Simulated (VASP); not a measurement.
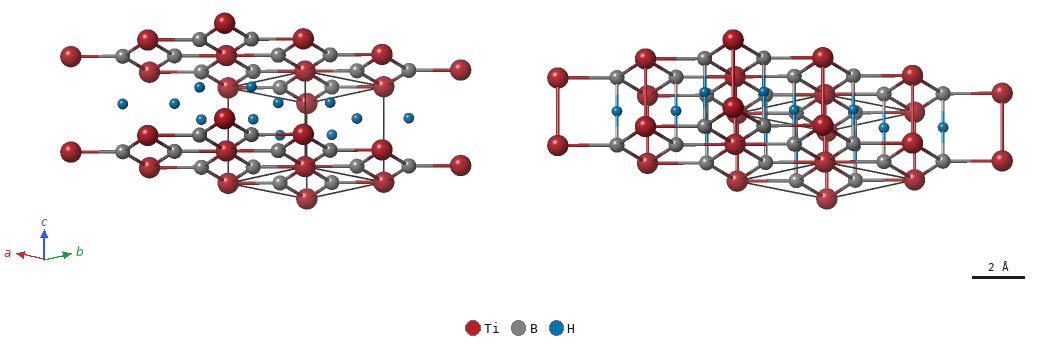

Two geometries of crystalline TiB2H2 (a generated structure, set up in P6/mmm), drawn at one scale. One is the start of a relaxation, the other its converged end. Style: ball-and-stick. Shown: the cell of the calculation, repeated 3 × 2 × 1 with one cell outlined, from a free direction.

All numbers below come from Kohn-Sham DFT of a periodic cell, PBE, VASP PAW PBE potentials, recommended (VASP). (plane-wave cutoff 600 eV; k-point mesh 6 × 6 × 4; occupations gaussian; smearing width 0.1 eV; no spin polarisation)

Question: Which of the two is the end point?

Answer: The right one is the relaxed one. The run lets cell and atoms move. The atoms keep their places relative to the cell (all moves are under 0.005 Å). The drawn cell changes as follows: a = b 3.511 → 4.002 Å (+14.0 %), c 3.999 → 2.831 Å (−29.2 %); the volume changes by −8.0 %. Among the contacts that change: Ti–Ti 3.999 → 2.831 Å, B–H 1.999 → 1.415 Å, B–Ti 2.027 → 2.311 Å. New near contacts form: B–H (2.00 → 1.42 Å). The space group stays P6/mmm (No. 191). After 11 geometry steps the energy has fallen by 2.386 eV per cell of the calculation. All forces vanish by symmetry, so only the cell relaxes. Pressure: 14.81 GPa at the start and 0.03 GPa at the end.

Cost: the PBE cell relaxation behind this (5 atoms in its input) took 6.9 min of wall time on one MPI rank of AMD EPYC 9R14 (Zen 4). Launch command: `mpirun -np 1 vasp_std > vasp.out`. The host was shared with other jobs, which can slow a run.
